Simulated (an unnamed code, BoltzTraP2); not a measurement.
# KAgH2 (invented, alpha-NaFeO2 type): deformation potentials from strained cells

Wanted: volume and shear deformation potentials of KAgH2 (invented, alpha-NaFeO2 type), with elastic constants from the same runs. The cell was relaxed beforehand at this level; its volume lies 30.6 % under that of the starting entry.

Main program and level: unnamed code; DFT LDA, scalar-relativistic, plane waves, PAW.

### 1. Set-up

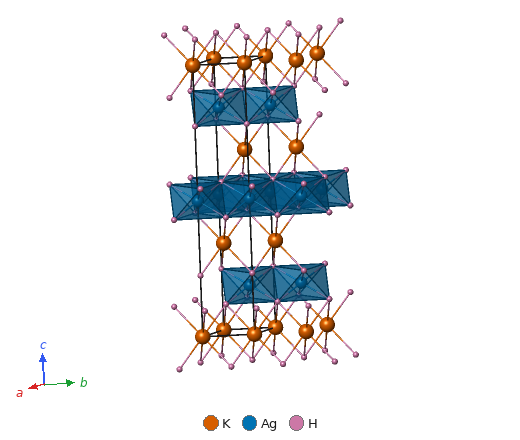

The cell as given, slightly off an axis (potassium orange, silver blue, hydrogen pink). 1×2×1 cells are drawn. This picture shows the conventional cell, with its axes. Some periodic images of atoms are drawn too.

Coordinates:

```cif
data_structure
_symmetry_space_group_name_H-M 'R-3m:H'
_symmetry_Int_Tables_number 166
_cell_length_a 3.2586
_cell_length_b 3.2586
_cell_length_c 17.1405
_cell_angle_alpha 90.000
_cell_angle_beta 90.000
_cell_angle_gamma 120.000
_cell_volume 157.62
loop_
_atom_site_label
_atom_site_type_symbol
_atom_site_symmetry_multiplicity
_atom_site_Wyckoff_symbol
_atom_site_fract_x
_atom_site_fract_y
_atom_site_fract_z
_atom_site_occupancy
K1 K 3 a 0.00000 0.00000 0.00000 1
Ag1 Ag 3 b 0.66667 0.33333 0.83333 1
H1 H 6 c 0.33333 0.66667 0.89165 1
```

### 2. Tighter thresholds

The runs that follow take small differences, which need a base closer to rest than an ordinary relaxation gives.

input.yaml reads:

```yaml
crystal:
  lattice:
    - [1.6292921324, 0.9406724059, 5.7134975032]
    - [-1.6292921324, 0.9406724059, 5.7134975032]
    - [0.0, -1.8813443478, 5.7134975796]
  atoms:
    - { symbol: K, position: [1.0, 0.0, 0.0] }
    - { symbol: Ag, position: [0.5, 0.5, 0.5] }
    - { symbol: H, position: [0.224979715, 0.224979715, 0.224979715] }
    - { symbol: H, position: [0.775020285, 0.775020285, 0.775020285] }
kpoints:
  mp_grid: { grid: [12, 12, 12] }
hamiltonian:
  xc: lda
scf:
  occupations: { method: fixed }
output:
  forces: true
  stress: true
  eigenvalues: true
relax:
  adjacent_minimum: "off"
  f_tol: 0.001
  max_steps: 60
  cell: { stress_tol: 0.01 }
```

The run is started by

```
$ dft run input.yaml --threads 2 --pin off --max-ram 5120MiB --backend cpu --events-out ev --progress --plain --runs-dir out
```

Numbers of over 12 decimals in the logs are rounded to 6 here.

The program printed:

```text
[...]
cell:  # Å, volume = 52.5421 Å³
    - [1.629182, 0.940609, 5.714499]
    - [-1.629182, 0.940609, 5.714499]
    - [0, -1.881217, 5.714499]
  atoms:
    - { symbol: K, position: [1.0, -5.551115123125783e-17, 5.551115123125783e-17] }
    - { symbol: Ag, position: [0.500000, 0.500000, 0.500000] }
    - { symbol: H, position: [0.225006, 0.225006, 0.225006] }
    - { symbol: H, position: [0.774994, 0.774994, 0.774994] }
[key lines of the parts left out:]
SCF converged after 5 iterations
Free energy (F): -8985.044952 eV
Fermi energy:    9.100411 eV
P = ⅓ Tr σ = -0.0013 GPa (-0.013 kbar)
```

The job ended after 30 s (2 threads of Arm Neoverse N1, shared host; peak memory 0.45 GiB; 58 s of CPU time).

Little changed from the start: no atom moved by 0.005 Å and no cell edge by 0.1 %.

Numbers from this step:

- free energy: -8985.0450 eV
- pressure: -0.001287 GPa
- energy per atom: -2246.2612 eV
- volume per atom: 13.14 Å³
- VBM k: 0.1667, 0.3333, -0.3333
- CBM k: 0.25, -0.3333, -0.3333
- gap on the ground-state mesh: 1.224 eV
- direct gap on the ground-state mesh: 1.359 eV

### 3. Curvature at the band edges

The curvature is taken from levels at small steps around each extremum, in 13 directions and at two step lengths.

input.yaml reads:

```yaml
crystal:
  lattice:
    - [1.6291816105, 0.9406085961, 5.7144993701]
    - [-1.6291816105, 0.9406085961, 5.7144993701]
    - [0.0, -1.8812167281, 5.7144994465]
  atoms:
    - { symbol: K, position: [1.0, 0.0, 0.0] }
    - { symbol: Ag, position: [0.5, 0.5, 0.5] }
    - { symbol: H, position: [0.2250056803, 0.2250056803, 0.2250056803] }
    - { symbol: H, position: [0.7749943197, 0.7749943197, 0.7749943197] }
kpoints:
  mp_grid: { grid: [12, 12, 12] }
hamiltonian:
  xc: lda
scf:
  occupations: { method: gaussian, width: 0.01 }
  n_extra_bands: 10
output:
  eigenvalues: true
  eigenstates:
    kpoints:
      - [0.299701514, 0.299701514, -0.262573441]
      - [0.301775852, 0.297627176, -0.262573441]
      - [0.300899134, 0.300899134, -0.264968681]
      - [0.306977441, 0.306977441, -0.255297515]
      - [0.302015138, 0.299081581, -0.264267132]
      - [0.300321448, 0.29738789, -0.260879751]
      - [0.30631315, 0.303379592, -0.257428584]
      - [0.296023436, 0.293089878, -0.267718299]
      [... 257 more points cut here ...]
checkpoint:
  read: start.run
  write: ck
  compress: false
  write_wavefunctions: false
  write_every: 100000
```

The program printed:

```text
[...]
Crystal: 4 atoms, lattice volume = 52.542 Å³
Basis set: ecut = 420 eV, 1039 PW (Γ), FFT grids on a1−a3, a2−a3, a3
Bands: 25, of which v1, the nominal top of the filled ones, is band 15 counted from 1 (14 counted from 0)
Symmetry: 12 space group operations
[...]
k-points: 189 of 1728
[...]
--- Band table (eV; the first three rows and the last of 189) ---
  k-point 0: bands = [... 11 lower, 4.9816, 5.4771, 5.4771, 6.1712, 10.4210, 15.1717, 15.1717, 16.9707, ... 6 higher]
  k-point 1: bands = [... 11 lower, 5.0393, 5.2694, 5.4664, 6.5686, 10.6224, 14.7293, 15.3516, 16.9455, ... 6 higher]
  k-point 2: bands = [... 11 lower, 5.1040, 5.1993, 5.4396, 7.1940, 11.1508, 13.8932, 15.8597, 15.8748, ... 6 higher]
  k-point 188: bands = [... 11 lower, 4.9861, 4.9861, 5.4876, 5.4876, 11.4031, 15.0595, 15.0595, 16.1510, ... 6 higher]
[key lines of the parts left out:]
SCF converged after 7 iterations
Free energy (F): -8985.044952 eV
Fermi energy:    9.712208 eV
```

The job ended after 16 s (2 threads; peak memory 0.44 GiB).

This step gave:

```yaml
gap: 1.138 eV
least_direct_gap_at_the_extrema: 1.300 eV
```

Principal masses from central differences at 0.008 and 0.03 1/Å; none where several bands meet, where no mass tensor could be fitted or where the gap at the point is too small for a parabola; further search points (duplicates, points on the flank of a listed extremum, points without a mass tensor) are left out. Band extrema:

```
      band             point      k1      k2       k3  valleys in the zone  degeneracy  E - E_VBM (eV)  direct gap there (eV)  m1 (m_e)  m2 (m_e)  m3 (m_e)  DOS mass of one valley (m_e)  conductivity mass (m_e)  non-parabolicity (1/eV)
conduction    (0.3,0.3,0.74)  0.2997  0.2997  -0.2626                    6           1           1.138                    1.3     0.175     0.827      1.31                         0.574                     0.39                        -
conduction                 F       0    -0.5     -0.5                    3           1           1.247                  1.816         -         -         -                             -                        -                        -
   valence  (0.23,0.49,0.75)  0.2326  0.4899  -0.2461                   12           1               0                  1.794     0.257     0.623      37.4                          1.82                    0.543                        -
   valence                 L       0       0     -0.5                    3           1         -0.0988                   1.37         -         -         -                             -                        -                        -
```

The refined gap is 1.138 eV, 86 meV under the value on the ground-state mesh, which misses an extremum.

### 4. Strained cell: uniform, +0.5 %

Uniform scaling of the cell gives the volume potentials and the stiffness against it.

The cell differs from the one that the last finished run ended in (a 6.016 → 6.046 Å, b 6.016 → 6.046 Å, c 6.016 → 6.046 Å).

input.yaml reads:

```yaml
crystal:
  lattice:
    - [1.6373275186, 0.9453116391, 5.7430718669]
    - [-1.6373275186, 0.9453116391, 5.7430718669]
    - [0.0, -1.8906228117, 5.7430719437]
  atoms:
    - { symbol: K, position: [1.0, 0.0, 0.0] }
    - { symbol: Ag, position: [0.5, 0.5, 0.5] }
    - { symbol: H, position: [0.2250056803, 0.2250056803, 0.2250056803] }
    - { symbol: H, position: [0.7749943197, 0.7749943197, 0.7749943197] }
kpoints:
  mp_grid: { grid: [9, 9, 9] }
hamiltonian:
  xc: lda
scf:
  occupations: { method: gaussian, width: 0.01 }
  n_extra_bands: 7
output:
  forces: true
  stress: true
  eigenvalues: true
  eigenstates:
    kpoints:
      - [-0.299701514, -0.299701514, 0.262573441]
      - [-0.299701514, 0.262573441, -0.299701514]
      - [0.262573441, -0.299701514, -0.299701514]
      - [0.0, -0.332263502, 0.332263502]
      - [-0.332263502, 0.0, 0.332263502]
      - [-0.332263502, 0.332263502, 0.0]
      - [0.0, 0.5, 0.5]
      - [0.5, 0.0, 0.5]
      - [0.5, 0.5, 0.0]
      - [-0.232601517, -0.48987926, 0.246147553]
      - [-0.232601517, 0.246147553, -0.48987926]
      - [-0.48987926, -0.232601517, 0.246147553]
      - [0.246147553, -0.232601517, -0.48987926]
      - [-0.48987926, 0.246147553, -0.232601517]
      - [0.246147553, -0.48987926, -0.232601517]
  write_potential: true
  volumetric_format: npy
relax:
  adjacent_minimum: "off"
  f_tol: 0.002
  max_steps: 30
```

The program printed:

```text
[...]
--- Relaxed structure (4 steps of the walk, 3 accepted, 0 SCFs on fresh bases) ---
  F+E_penalty+E_count = -8985.04321123 eV   max|allowed force component| = 6.503e-5 eV/Å
  atoms:
    - { symbol: K, position: [1.0, -5.551115123125783e-17, -5.551115123125783e-17] }
    - { symbol: Ag, position: [0.500000, 0.500000, 0.500000] }
    - { symbol: H, position: [0.224774, 0.224774, 0.224774] }
    - { symbol: H, position: [0.775226, 0.775226, 0.775226] }
[key lines of the parts left out:]
SCF converged after 2 iterations
Free energy (F): -8985.043211 eV
Fermi energy:    9.471750 eV
P = ⅓ Tr σ = -0.6998 GPa (-6.998 kbar)
```

Wall time 15 s (2 threads); peak memory 0.38 GiB; 30 s of CPU time.

Hardly anything moved in the relaxation; the energy changed by under 0.2 meV an atom.

From the run's Fermi level; bands 1 to 15 are filled. Levels at the listed points:

```
     k1       k2       k3  band 13 (eV)  band 14 (eV)  band 15 (eV)  band 16 (eV)  band 17 (eV)  band 18 (eV)
-0.2997  -0.2997   0.2626        -4.345        -3.718       -0.7161        0.6056           2.2         3.967
-0.2997   0.2626  -0.2997        -4.345        -3.718       -0.7161        0.6056           2.2         3.967
 0.2626  -0.2997  -0.2997        -4.345        -3.718       -0.7161        0.6056           2.2         3.967
      0  -0.3323   0.3323        -4.395        -1.359        -1.289        0.6702         2.335         3.656
-0.3323        0   0.3323        -4.395        -1.359        -1.289        0.6702         2.335         3.656
-0.3323   0.3323        0        -4.395        -1.359        -1.289        0.6702         2.335         3.656
      0      0.5      0.5        -4.109        -3.678        -1.108        0.7141          2.49         4.148
    0.5        0      0.5        -4.109        -3.678        -1.108        0.7141          2.49         4.148
    0.5      0.5        0        -4.109        -3.678        -1.108        0.7141          2.49         4.148
-0.2326  -0.4899   0.2461        -4.331        -2.699       -0.5511         1.242          2.31         3.829
-0.2326   0.2461  -0.4899        -4.331        -2.699       -0.5511         1.242          2.31         3.829
-0.4899  -0.2326   0.2461        -4.331        -2.699       -0.5511         1.242          2.31         3.829
 0.2461  -0.2326  -0.4899        -4.331        -2.699       -0.5511         1.242          2.31         3.829
-0.4899   0.2461  -0.2326        -4.331        -2.699       -0.5511         1.242          2.31         3.829
 0.2461  -0.4899  -0.2326        -4.331        -2.699       -0.5511         1.242          2.31         3.829
```

The pressure is -0.70 GPa.

### 5. Strained cell: uniform, -0.5 %

The same strain reversed: the difference of the two runs gives the linear term.

The cell differs from the one that the last finished run ended in (a 6.046 → 5.986 Å, b 6.046 → 5.986 Å, c 6.046 → 5.986 Å).

input.yaml: that of step 4 with these lines changed.

```diff
@@ -2,5 +2,5 @@
   lattice:
-    - [1.6373275186, 0.9453116391, 5.7430718669]
-    - [-1.6373275186, 0.9453116391, 5.7430718669]
-    - [0.0, -1.8906228117, 5.7430719437]
+    - [1.6210357025, 0.9359055531, 5.6859268732]
+    - [-1.6210357025, 0.9359055531, 5.6859268732]
+    - [0.0, -1.8718106445, 5.6859269492]
   atoms:
```

The program printed:

```text
[...]
Crystal: 4 atoms, lattice volume = 51.758 Å³
Basis set: ecut = 420 eV, 1039 PW (Γ), FFT grids on a1−a2, a2, −a2+a3
Bands: 22, of which v1, the nominal top of the filled ones, is band 15 counted from 1 (14 counted from 0)
Symmetry: 12 space group operations
[...]
k-points: 85 of 729
[...]
--- Relaxed structure (3 steps of the walk, 2 accepted, 0 SCFs on fresh bases) ---
  F+E_penalty+E_count = -8985.04317201 eV   max|allowed force component| = 6.922e-5 eV/Å
  atoms:
    - { symbol: K, position: [1.0, 5.551115123125783e-17, 0.0] }
    - { symbol: Ag, position: [0.5, 0.5, 0.500000] }
    - { symbol: H, position: [0.225229, 0.225229, 0.225229] }
    - { symbol: H, position: [0.774771, 0.774771, 0.774771] }
[key lines of the parts left out:]
SCF converged after 5 iterations
Free energy (F): -8985.043172 eV
Fermi energy:    9.887228 eV
P = ⅓ Tr σ = 0.7461 GPa (7.461 kbar)
```

Elapsed: 12 s, on 2 threads; peak memory 0.38 GiB.

Hardly anything moved in the relaxation; the energy changed by under 0.2 meV an atom.

From the run's Fermi level; bands 1 to 15 are filled. Levels at the listed points:

```
     k1       k2       k3  band 13 (eV)  band 14 (eV)  band 15 (eV)  band 16 (eV)  band 17 (eV)  band 18 (eV)
-0.2997  -0.2997   0.2626        -4.423        -3.766       -0.6938        0.5837         2.164         4.004
-0.2997   0.2626  -0.2997        -4.423        -3.766       -0.6938        0.5837         2.164         4.004
 0.2626  -0.2997  -0.2997        -4.423        -3.766       -0.6938        0.5837         2.164         4.004
      0  -0.3323   0.3323        -4.476        -1.371        -1.298        0.6889         2.329         3.682
-0.3323        0   0.3323        -4.476        -1.371        -1.298        0.6889         2.329         3.682
-0.3323   0.3323        0        -4.476        -1.371        -1.298        0.6889         2.329         3.682
      0      0.5      0.5        -4.203        -3.723        -1.117        0.6935         2.525         4.174
    0.5        0      0.5        -4.203        -3.723        -1.117        0.6935         2.525         4.174
    0.5      0.5        0        -4.203        -3.723        -1.117        0.6935         2.525         4.174
-0.2326  -0.4899   0.2461        -4.411         -2.73       -0.5339         1.261         2.326         3.829
-0.2326   0.2461  -0.4899        -4.411         -2.73       -0.5339         1.261         2.326         3.829
-0.4899  -0.2326   0.2461        -4.411         -2.73       -0.5339         1.261         2.326         3.829
 0.2461  -0.2326  -0.4899        -4.411         -2.73       -0.5339         1.261         2.326         3.829
-0.4899   0.2461  -0.2326        -4.411         -2.73       -0.5339         1.261         2.326         3.829
 0.2461  -0.4899  -0.2326        -4.411         -2.73       -0.5339         1.261         2.326         3.829
```

The pressure is 0.75 GPa.

### 6. Strained cell: along x, +0.5 %

A stretch along x gives the potentials and stresses for that axis.

input.yaml: that of step 5 with these lines changed.

```diff
@@ -2,5 +2,5 @@
   lattice:
-    - [1.6210357025, 0.9359055531, 5.6859268732]
-    - [-1.6210357025, 0.9359055531, 5.6859268732]
-    - [0.0, -1.8718106445, 5.6859269492]
+    - [1.6373275186, 0.9406085961, 5.7144993701]
+    - [-1.6373275186, 0.9406085961, 5.7144993701]
+    - [0.0, -1.8812167281, 5.7144994465]
   atoms:
```

The program printed:

```text
[...]
Crystal: 4 atoms, lattice volume = 52.805 Å³
Basis set: ecut = 420 eV, 1051 PW (Γ), FFT grids on a1−a2, a2, −a2+a3
Bands: 22, of which v1, the nominal top of the filled ones, is band 15 counted from 1 (14 counted from 0)
Symmetry: 4 space group operations
[...]
k-points: 205 of 729
[...]
--- Relaxed structure (3 steps of the walk, 3 accepted, 0 SCFs on fresh bases) ---
  F+E_penalty+E_count = -8985.04485497 eV   max|allowed force component| = 1.119e-3 eV/Å
  atoms:
    - { symbol: K, position: [1.0, 0.0, 5.551115123125783e-17] }
    - { symbol: Ag, position: [0.5, 0.5, 0.5] }
    - { symbol: H, position: [0.226400, 0.226400, 0.221736] }
    - { symbol: H, position: [0.773600, 0.773600, 0.778264] }
[key lines of the parts left out:]
SCF converged after 5 iterations
Free energy (F): -8985.044855 eV
Fermi energy:    9.617774 eV
P = ⅓ Tr σ = -0.2124 GPa (-2.124 kbar)
```

It took 28 s on 2 threads; peak memory 0.46 GiB.

The steps of the relaxation:

```
step  energy less that of the first step (eV)  largest force component (eV/Å)
   1                                   0.0000                          0.0106
   2                                  -0.0001                          0.0082
   3                                  -0.0001                          0.0011
```

Forces are held to the 4 operations that the run works with; a distortion that breaks them can't arise in this run.

The relaxed structure:

```
K Ag H
1.0
     1.63733    0.94061    5.71450
    -1.63733    0.94061    5.71450
     0.00000   -1.88122    5.71450
K Ag H
1 1 2
Direct
  0.00000 0.00000 0.00000
  0.50000 0.50000 0.50000
  0.22640 0.22640 0.22174
  0.77360 0.77360 0.77826
```

From the run's Fermi level; bands 1 to 15 are filled. Levels at the listed points:

```
     k1       k2       k3  band 13 (eV)  band 14 (eV)  band 15 (eV)  band 16 (eV)  band 17 (eV)  band 18 (eV)
-0.2997  -0.2997   0.2626        -4.389        -3.747       -0.6755        0.5776         2.204          3.97
-0.2997   0.2626  -0.2997        -4.384        -3.752       -0.7475        0.5907         2.177         3.983
 0.2626  -0.2997  -0.2997        -4.384        -3.752       -0.7475        0.5907         2.177         3.983
      0  -0.3323   0.3323        -4.436        -1.393        -1.296        0.6581         2.315         3.664
-0.3323        0   0.3323        -4.436        -1.393        -1.296        0.6581         2.315         3.664
-0.3323   0.3323        0        -4.437        -1.357        -1.328        0.6454         2.334          3.64
      0      0.5      0.5        -4.154        -3.711        -1.148        0.7092         2.475         4.161
    0.5        0      0.5        -4.154        -3.711        -1.148        0.7092         2.475         4.161
    0.5      0.5        0        -4.154        -3.705        -1.084        0.6762         2.531          4.16
-0.2326  -0.4899   0.2461        -4.371        -2.729       -0.5402         1.214         2.303         3.817
-0.2326   0.2461  -0.4899        -4.372        -2.721       -0.5916         1.254         2.296         3.842
-0.4899  -0.2326   0.2461        -4.371        -2.729       -0.5402         1.214         2.303         3.817
 0.2461  -0.2326  -0.4899        -4.372        -2.721       -0.5916         1.254         2.296         3.842
-0.4899   0.2461  -0.2326        -4.371        -2.728       -0.5427         1.215         2.302         3.818
 0.2461  -0.4899  -0.2326        -4.371        -2.728       -0.5427         1.215         2.302         3.818
```

(Continued in part 2 of 2.)

[Launcher and loader lines and one remark on files are left out of these logs.]

[Logs are printed without paths, hosts, clocks, repeated set-up lines and the standing remarks that a program may print on its own settings, such as how far it seeks lower states.]

[Hosts, paths, dates, database ids (printed as entryN), source tags and the programs' standing remarks are cut or masked in the printed files.]
